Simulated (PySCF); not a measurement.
```xyz
16

F     0.6865   -0.4128   -2.3445
Si    0.4135   -1.1101   -0.8885
C    -1.3393   -0.7152   -0.3698
C    -1.4055    0.7116    0.1880
O    -0.4798    0.9504    1.2162
C     0.8548    1.0710    0.7976
C     1.4841   -0.2669    0.3919
H     0.6908   -2.5651   -1.0532
H    -1.6518   -1.4310    0.4100
H    -2.0375   -0.8312   -1.2154
H    -2.3983    0.9099    0.6205
H    -1.2572    1.4413   -0.6351
H     0.9262    1.7899   -0.0448
H     1.4010    1.5120    1.6457
H     1.5489   -0.9231    1.2775
H     2.5125   -0.1183    0.0233
```

Geometry: PBE0-D3(BJ)/def2-SVP.

Level of theory: PBE0/pcSseg-1, SCF density, gas phase, non-relativistic in PySCF.

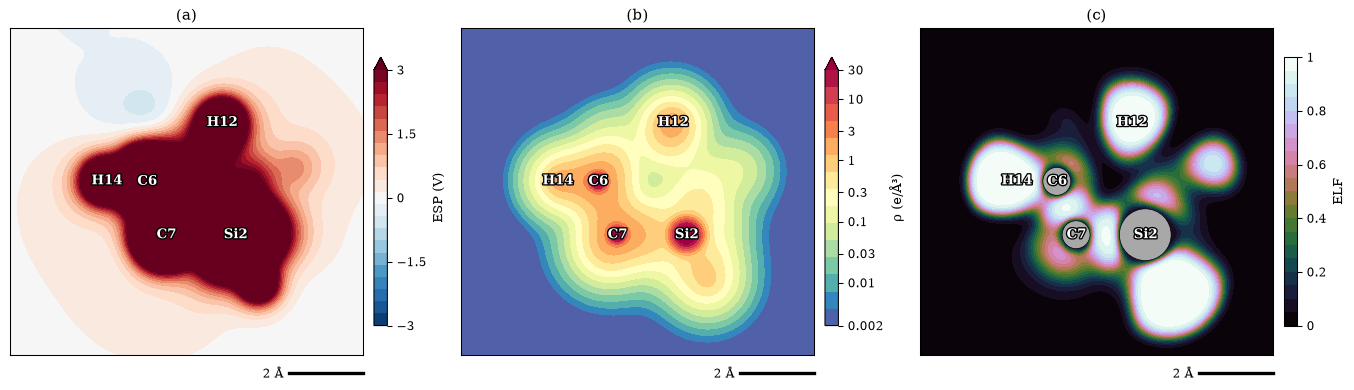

C₄H₉FOSi (SMILES F[SiH]1CCOCC1). (a) electrostatic potential; (b) electron density; (c) ELF on the plane of atoms Si2, C7 and C6. Grey discs cover the atomic cores in the ELF map.

Question: Read the bonding off the picture.

Answer: The plane passes through Si, C and H nuclei. C–C (1.53 Å): ρ at the midpoint is about 1.6 e/Å³; the ELF peaks at about 0.95 between the atoms, as expected for a shared electron pair. C–Si (1.87 Å): ρ is about 0.99 e/Å³ halfway; the ELF peaks at about 0.95 between the atoms; localised, covalent bonding. C–H (1.10 Å): ρ at the midpoint is about 2 e/Å³; the ELF climbs to about 1 towards the hydrogen, as it does in any bond to H; an ordinary covalent bond to hydrogen. Outside the dense part of the molecule the potential is most negative (−0.5 V) near O5, which lies off the plane.

Timing: the PBE0/pcSseg-1 NMR shielding run behind this (16 atoms in its input) took 51 s of wall time on one thread of Arm Neoverse N1, with a peak memory of 0.82 GiB. The host was shared with other jobs.
